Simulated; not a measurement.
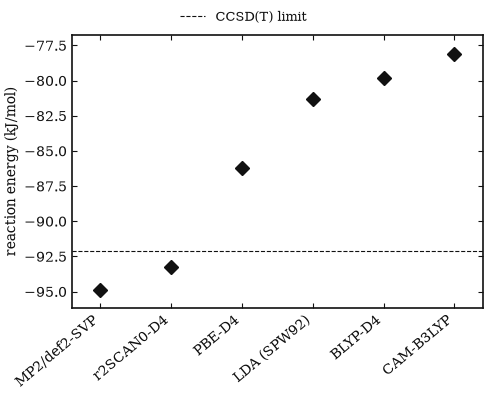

Electronic reaction energy of C₂H₅F₃Si (C[SiH2]C(F)(F)F) + CH₄Se (C[SeH]) → C₂H₈SeSi (C[SiH2][Se]C) + CHF₃ (FC(F)F) (SMILES in brackets) at several levels (functionals in def2-TZVPP unless a basis is named), isolated molecules at PBE0-D4 triple-zeta geometries, minima by their frequencies, no zero-point or thermal terms. The line is frozen-core CCSD(T) at the basis limit (MP2 extrapolated from triple and quadruple zeta, plus CCSD(T) less MP2 in a smaller set). No dispersion term is added to CAM-B3LYP. The distance of MP2/def2-SVP to the limit includes basis error.

Which level comes closest to the line (CCSD(T) limit), and which misses most?

Answer. Closest r2SCAN0-D4 (−93.2 kJ/mol), against −92.1 kJ/mol; farthest CAM-B3LYP (−78.1 kJ/mol).

Give the values.

Answer.
```tsv
level	kJ/mol	less CCSD(T) limit
MP2/def2-SVP	−94.9	−2.7
r2SCAN0-D4	−93.2	−1.1
PBE-D4	−86.2	5.9
LDA (SPW92)	−81.3	10.8
BLYP-D4	−79.8	12.3
CAM-B3LYP	−78.1	14.0
CCSD(T) limit	−92.1	0.0
```

Known limits of this run: no scalar relativity up to krypton; outer-core shells are correlated without core-valence functions, which makes the correlated values less sure; one conformer of each flexible molecule.
